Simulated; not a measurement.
Single-point calculation, with input and output: La

System: La (P6₃/mmc, 4 atoms in the cell).
Method: DFT, PBE, plane waves, PAW, spin-orbit coupling.

The structure was built on a prototype by a generator; it need not be a known phase.

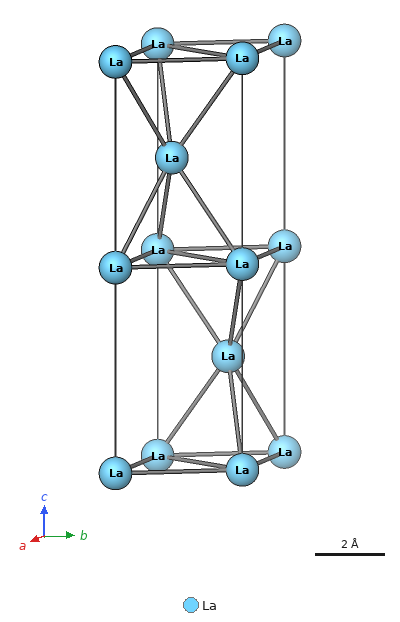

Fig. 1: The structure (ball-and-stick view of the cell of the calculation, seen slightly off an axis). Near neighbours in the crystal (not all of them lie inside the picture): La has 12 La at 3.73 to 3.77 Å.

**The input**
```yaml
crystal:
  lattice:
    - [3.769999791607, 0.0, 0.0]
    - [-1.884999895804, 3.264915591794, 0.0]
    - [0.0, 0.0, 12.1299993295]
  atoms:
    - { symbol: La, position: [0.0, 0.0, 0.0] }
    - { symbol: La, position: [0.0, 0.0, 0.5] }
    - { symbol: La, position: [0.3333333333333, 0.6666666666667, 0.25] }
    - { symbol: La, position: [0.6666666666667, 0.3333333333333, 0.75] }
basis:
  ecutwfc: 420
  ecutrho_ratio: 4
kpoints:
  mp_grid: { grid: [8, 8, 2] }
hamiltonian:
  xc: pbe
scf:
  occupations: { method: gaussian, width: 0.05 }
  mixing: { algorithm: anderson, beta: 0.1 }
  convergence: { dr2_threshold: 1.0e-09 }
output:
  forces: true
  stress: true
magnetization:
  noncollinear: true
  spin_orbit: true
```

Run on 8 threads of Intel Xeon (Granite Rapids), 32 GiB of memory available, shared host.

Run as:
```bash
dft run input.yaml --threads 8 --pin off --max-ram 15360MiB --backend cpu --events-out ev --progress --plain --runs-dir out
```

**The program's output**
```
Warning: output.stress: scf.convergence.dr2_threshold = 1e-9 eV is looser than the 4e-10 eV advised for a printed stress (1e-10 eV for each atom of the cell: 4). What an SCF threshold leaves in a stress goes as its square root, and in the free energy as the threshold itself, and one threshold admits the most on a small cell: of the crystals measured, under no hybrid functional and no lock of the moments, on runs that ended without the residual-converged pass, on stresses that held no estimate of that error, the worst erred by over 100 MPa in a component at 1e-7 eV an atom and by under 5 at 1e-10. Set scf.convergence.dr2_threshold to 4e-10 eV or tighter. The threshold is an SCF's pass mark: one that does not reach it within its budget of iterations ends unconverged, or closes short of it on a stop that the run arms, and scf.convergence.dr2_threshold's page says what that costs each kind of run
Engine: dft, x86_64-unknown-linux-gnu
Pseudopotentials: kind: paw_fr
Pseudopotential: La, paw_fr, valence charge 11, recommended cutoff 420 eV (normal), La.paw#standard-fr
Functional definition: PBE
  parameter kappa = 0.804
  parameter beta = 0.06672455060314922
  exchange = pbe_x(kappa = kappa, mu = beta*pi^2/3)
  correlation = pbe_c(beta = beta)
non-collinear run that drives no moment, with spin-orbit: no starting moment large enough to seed its density (crystal.atoms[].spin), no starting occupations that ask for one, no magnetisation constraint and no magnetic field, so the semilocal B_xc is pinned to zero
Crystal: 4 atoms, lattice volume = 149.305 Å³
Basis set: ecut = 420 eV, 2909 PW (Γ), exchange–correlation on 54×54×180 points (8 copies of the dense FFT grid, shifted against one another)
Bands: 54, of which v1, the nominal top of the filled ones, is band 44 counted from 1 (43 counted from 0)
Symmetry: 24 space group operations + 24 with time reversal
Magnetic group: BNS 194.264 (UNI 1494), of the structure as read, at distance tolerance 5.3e-5 Å
k-points: 20 of 128
Projection manifold: j_resolved (fully-relativistic pseudo-atomic orbitals)
Non-local potential: La, projectors of the file, l = 0: 3, l = 1: 4, l = 2: 4, l = 3: 6
PAW form: soft (Blöchl's): semilocal exchange-correlation on the pseudo side does not see the compensation charge
PAW one-centre angular grid: La, 590 points (default); XC on 64 Gauss nodes
Initial density: superposition of atomic densities (chi_scale 0.1, normalization cell)
Initial wavefunctions: pseudopotential atomic-orbital guess
Functional: x = pbe(κ = 0.804, μ = 0.2195149727645171), c = pbe(β = 0.06672455060314922)
SCF iter   1: F=—  HF=-25021.986701 eV  |F-HF|=—  |Δ(HF+E_count)|=         —  Δρ=2.14e-2  dr2=7.94e-1  dr2_m=0.00e0 (ungated)  ethr=3.10e-3  |M|=0.00e0 ∫|m|=0.00e0 μB  |m|>n=0.0e0 m-floor=0.0e0 τ_xc=0.0e0  β_m=0.10  ⟨swp⟩=5.8  Hψ=3628  notcnv=0
preconditioner: auto → Kerker (q_TF=auto, 2.226 Å⁻¹)  [metal: Δε(μ)=0.018 eV  Ē_g=11.911 eV  σ=0.050 eV  W_gap=0.20  n_scr=38 (ndim 8)  ℏωp=18.2 eV  f_vac=0.000  D(μ)=6.61/eV (n_scr^D=64)]
spin=Noncollinear: Kerker preconditioning applied to the charge; magnetization (m_x, m_y, m_z) channels mix plain (no charge-response kernel on spin).
SCF iter   2: F=—  HF=-25021.929463 eV  |F-HF|=—  |Δ(HF+E_count)|=   5.72e-2  Δρ=1.94e-2  dr2=6.59e-1  dr2_m=0.00e0 (ungated)  ethr=1.80e-3  |M|=0.00e0 ∫|m|=0.00e0 μB  |m|>n=0.0e0 m-floor=0.0e0 τ_xc=0.0e0  β_m=0.10  ⟨swp⟩=2.0  Hψ=695  notcnv=0  defer=54  κ⁻¹=1.0e0(r=1)
SCF iter   3: F=—  HF=-25021.645651 eV  |F-HF|=—  |Δ(HF+E_count)|=   2.84e-1  Δρ=3.07e-3  dr2=1.17e-2  dr2_m=0.00e0 (ungated)  ethr=1.50e-3  |M|=0.00e0 ∫|m|=0.00e0 μB  |m|>n=0.0e0 m-floor=0.0e0 τ_xc=0.0e0  β_m=0.10  ⟨swp⟩=4.5  Hψ=1266  notcnv=0  defer=58  κ⁻¹=5.2e-6(r=2)
SCF iter   4: F=—  HF=-25021.656048 eV  |F-HF|=—  |Δ(HF+E_count)|=   1.04e-2  Δρ=2.17e-3  dr2=1.07e-2  dr2_m=0.00e0 (ungated)  ethr=2.66e-5  |M|=0.00e0 ∫|m|=0.00e0 μB  |m|>n=0.0e0 m-floor=0.0e0 τ_xc=0.0e0  β_m=0.10  ⟨swp⟩=3.2  Hψ=1099  notcnv=0  defer=68  κ⁻¹=6.0e-6(r=3)
SCF iter   5: F=—  HF=-25021.655748 eV  |F-HF|=—  |Δ(HF+E_count)|=   3.00e-4  Δρ=8.63e-4  dr2=1.31e-3  dr2_m=0.00e0 (ungated)  ethr=2.43e-5  |M|=0.00e0 ∫|m|=0.00e0 μB  |m|>n=0.0e0 m-floor=0.0e0 τ_xc=0.0e0  β_m=0.10  ⟨swp⟩=3.0  Hψ=1071  notcnv=0  defer=68  κ⁻¹=4.2e-7(r=4)
SCF iter   6: F=—  HF=-25021.656135 eV  |F-HF|=—  |Δ(HF+E_count)|=   3.87e-4  Δρ=1.70e-3  dr2=5.75e-3  dr2_m=0.00e0 (ungated)  ethr=2.97e-6  |M|=0.00e0 ∫|m|=0.00e0 μB  |m|>n=0.0e0 m-floor=0.0e0 τ_xc=0.0e0  β_m=0.10  ⟨swp⟩=3.0  Hψ=1085  notcnv=0  defer=68  κ⁻¹=3.9e-7(r=5)
SCF iter   7: F=—  HF=-25021.655740 eV  |F-HF|=—  |Δ(HF+E_count)|=   3.95e-4  Δρ=3.33e-4  dr2=1.56e-4  dr2_m=0.00e0 (ungated)  ethr=2.97e-6  |M|=0.00e0 ∫|m|=0.00e0 μB  |m|>n=0.0e0 m-floor=0.0e0 τ_xc=0.0e0  β_m=0.10  ⟨swp⟩=3.0  Hψ=1093  notcnv=0  defer=70  κ⁻¹=5.5e-8(r=6)
SCF iter   8: F=—  HF=-25021.655599 eV  |F-HF|=—  |Δ(HF+E_count)|=   1.41e-4  Δρ=1.39e-4  dr2=9.43e-6  dr2_m=0.00e0 (ungated)  ethr=3.55e-7  |M|=0.00e0 ∫|m|=0.00e0 μB  |m|>n=0.0e0 m-floor=0.0e0 τ_xc=0.0e0  β_m=0.10  ⟨swp⟩=2.0  Hψ=907  notcnv=0  defer=70  κ⁻¹=4.6e-8(r=7)
SCF iter   9: F=—  HF=-25021.655764 eV  |F-HF|=—  |Δ(HF+E_count)|=   1.65e-4  Δρ=5.25e-5  dr2=2.73e-6  dr2_m=0.00e0 (ungated)  ethr=2.14e-8  |M|=0.00e0 ∫|m|=0.00e0 μB  |m|>n=0.0e0 m-floor=0.0e0 τ_xc=0.0e0  β_m=0.10  ⟨swp⟩=3.0  Hψ=1272  notcnv=0  defer=70  κ⁻¹=8.2e-10(r=7)
SCF iter  10: F=—  HF=-25021.655678 eV  |F-HF|=—  |Δ(HF+E_count)|=   8.61e-5  Δρ=5.01e-5  dr2=2.36e-6  dr2_m=0.00e0 (ungated)  ethr=6.21e-9  |M|=0.00e0 ∫|m|=0.00e0 μB  |m|>n=0.0e0 m-floor=0.0e0 τ_xc=0.0e0  β_m=0.10  ⟨swp⟩=1.0  Hψ=538  notcnv=0  defer=74  κ⁻¹=2.9e-8(r=7)
SCF iter  11: F=—  HF=-25021.655680 eV  |F-HF|=—  |Δ(HF+E_count)|=   2.09e-6  Δρ=7.67e-6  dr2=7.05e-8  dr2_m=0.00e0 (ungated)  ethr=5.37e-9  |M|=0.00e0 ∫|m|=0.00e0 μB  |m|>n=0.0e0 m-floor=0.0e0 τ_xc=0.0e0  β_m=0.10  ⟨swp⟩=2.0  Hψ=946  notcnv=0  defer=74  κ⁻¹=1.0e-10(r=7)
SCF iter  12: F=—  HF=-25021.655680 eV  |F-HF|=—  |Δ(HF+E_count)|=   1.99e-8  Δρ=5.97e-6  dr2=3.57e-8  dr2_m=0.00e0 (ungated)  ethr=1.60e-10  |M|=0.00e0 ∫|m|=0.00e0 μB  |m|>n=0.0e0 m-floor=0.0e0 τ_xc=0.0e0  β_m=0.10  ⟨swp⟩=2.0  Hψ=769  notcnv=0  defer=74  κ⁻¹=5.1e-10(r=7)
SCF iter  13: F=—  HF=-25021.655680 eV  |F-HF|=—  |Δ(HF+E_count)|=   4.75e-8  Δρ=5.70e-6  dr2=2.41e-8  dr2_m=0.00e0 (ungated)  ethr=8.12e-11  |M|=0.00e0 ∫|m|=0.00e0 μB  |m|>n=0.0e0 m-floor=0.0e0 τ_xc=0.0e0  β_m=0.10  ⟨swp⟩=2.0  Hψ=943  notcnv=0  defer=74  κ⁻¹=8.3e-10(r=7)
SCF iter  14: F=-25021.655680 eV  HF=-25021.655680 eV  |F-HF|=1.73e-9  |Δ(HF+E_count)|=   1.97e-8  Δρ=1.03e-6  dr2=7.34e-10  dr2_m=0.00e0 (ungated)  ethr=2.27e-12  |M|=0.00e0 ∫|m|=0.00e0 μB  |m|>n=0.0e0 m-floor=0.0e0 τ_xc=0.0e0  ⟨swp⟩=15.6  Hψ=3638  notcnv=0
SCF 1 converged in 14 iterations: F = -25021.655680 eV  dr2 = 7.34e-10
  greatest PAW one-centre occupation: 0.974 electrons in one spin orbital (limit 2), on the La atom at site 3 (counted from 0), in its partial waves of l = 0
```

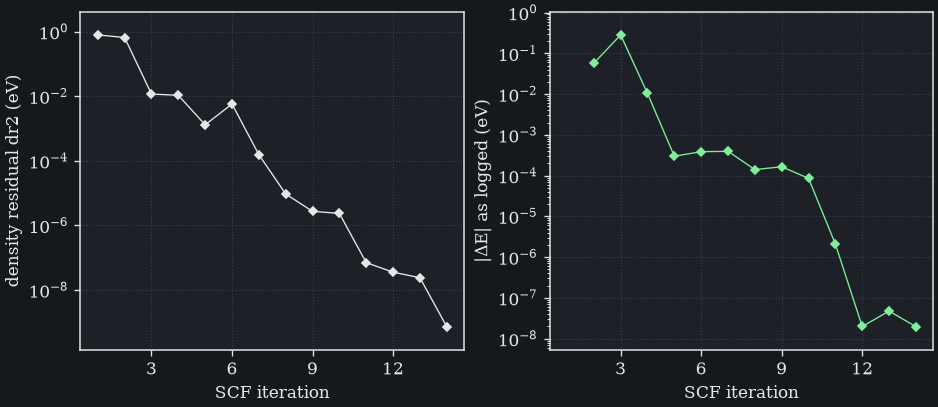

Fig. 2: Convergence of the self-consistent field: density residual dr2 and size of the energy change against the SCF iteration. The residual comes down, with one marked jump up, by a factor of about 4, at step 6.

```
SCF converged after 14 iterations
Stability not checked: this state was not tested for a lower state beside it, because the mixer in use, unlike msr1, does not test its closes by its own steps (another_mixer; see scf.mixing.algorithm and scf.lower_state_search)
Magnetization: |M| = 0.0000 μB,  M = (+0.0000, +0.0000, +0.0000) μB
Absolute magnetization: 0.0000 μB (∫|m|)
  site 0: m = (+0.0000, +0.0000, +0.0000) μB, |m| = 0.0000 μB  (R = 1.54 Å)
  site 1: m = (+0.0000, +0.0000, +0.0000) μB, |m| = 0.0000 μB  (R = 1.54 Å)
  site 2: m = (+0.0000, +0.0000, +0.0000) μB, |m| = 0.0000 μB  (R = 1.54 Å)
  site 3: m = (+0.0000, +0.0000, +0.0000) μB, |m| = 0.0000 μB  (R = 1.54 Å)
Free energy (F): -25021.655680 eV
Harris-Foulkes:  -25021.655680 eV  (|F-HF|=1.73e-9)
Internal energy: -25021.647063 eV  (E = F + TS)
E sigma→0 (E₀):  -25021.651371 eV
Entropy (-TS):   -0.008617 eV (-2.154 meV/atom)
Fermi energy:    10.964421 eV
--- Per-component energies (eV) ---
  E_band       = -186.219175
  E_kinetic    = 771.399572
  E_local      = -1344.588698  (includes V_loc(G=0)·N_el)
  E_nonlocal   = 377.622927
  E_hartree    = 425.292084
  E_xc         = -556.566639
  E_vxc        = -589.231223  (∫ρ·V_xc dr)
  E_paw        = -21683.334707  (= ΣΔE_a)
  E_vpaw       = -252.005710  (= ΣTr[D̂ρ^β])
  E_aug_tail   = -0.000001  (compensation charges beyond the density's cutoff)
  E_ewald      = -3011.471600
  E_smearing   = -0.008617  (= −TS)
  E_closure    = -0.000000  (closes the sum)
  Σ components = -25021.655680   (vs F -25021.655680, Δ=0.00e0)
--- Forces (eV/Å), atoms counted from 1 ---
  atom   1  La    -0.00000000    -0.00000000     0.00000000
  atom   2  La     0.00000000     0.00000000     0.00000000
  atom   3  La    -0.00000000     0.00000000     0.00000000
  atom   4  La     0.00000000    -0.00000000     0.00000000
  max |Σ_I F_I| component: 5.26e-31 eV/Å
--- Stress (GPa, compression-positive) ---
       -0.294770      -0.000000       0.000000
       -0.000000      -0.294770       0.000000
        0.000000       0.000000      -0.071545
  P = ⅓ Tr σ = -0.2204 GPa (-2.204 kbar)
```

**Results in brief**

| quantity | value |
| --- | --- |
| outcome | converged |
| space group (tolerance 0.01 Å) | P6₃/mmc (194) |
| electrons treated | 44 |
| free energy | −25021.6557 eV |
| Fermi energy | 10.964 eV |
| net moment of the cell | 0.00 μB |
| integrated absolute moment | 0.00 μB |
| pressure | −0.22 GPa |
| largest force (length of the vector) | under 0.001 eV/Å |
| wall time | 4.5 s (CPU time 32 s) |
| peak memory | 1.8 GiB |

Settings chosen away from the usual ones: scf.mixing.algorithm = "anderson", scf.mixing.beta = 0.1, scf.convergence.dr2_threshold = 1e-09. Warnings of the run: the SCF threshold is looser than advised for the printed stress.
